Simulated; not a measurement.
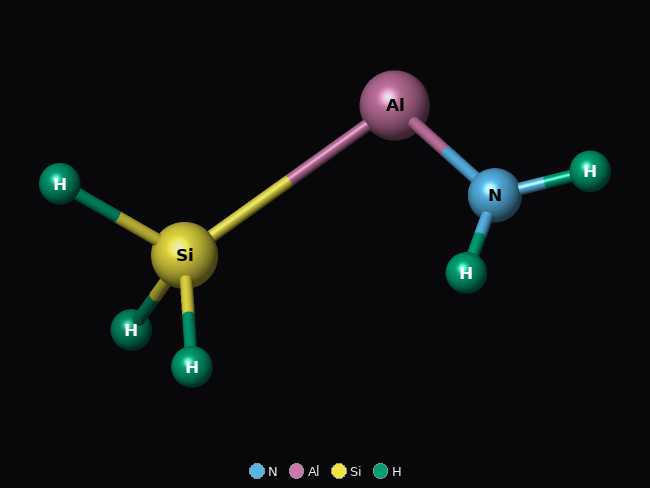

State: charge −1, singlet. The geometry was computed by an optimisation with PBE0-D4/def2-TZVPD. No frequency run is at hand to confirm it as a minimum. Method: RKS PBE0-D4/def2-TZVPPD.

Predict the main results.

The species is AlH5NSi(-).
- HOMO energy (Kohn–Sham orbital): −0.07 eV
- dispersion correction: −15.3 kJ/mol

Run time: the PBE0-D4/def2-TZVPPD run behind this (8 atoms in its input) needed 3.7 s (wall time) on 2 threads of Arm Neoverse V1. The host was shared, so the time is rough. The program was a development build.
